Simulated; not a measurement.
# B on the Be(0001) surface

B atoms on one face of a Be(0001) slab of four planes, one for every four atoms of the outermost plane. The atoms were relaxed with PBEsol. Deeper planes are drawn paler.

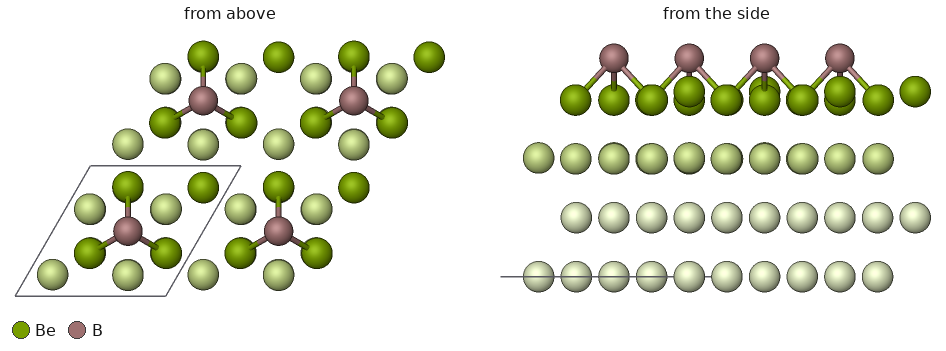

Each B sits in a hollow between three atoms, 1.21 Å above the outermost plane of Be, with B–Be distances of 1.85 Å. No atom of the second plane lies below it, which makes it the fcc hollow. Whether another site would be lower in energy isn't told by this run.

The run (relaxation of atoms and DOS, PBEsol, Be16B, 17 atoms, k-mesh 8×8×1, cutoff 420 eV) took 3 min on 4 threads of Arm Neoverse V1, shared host.
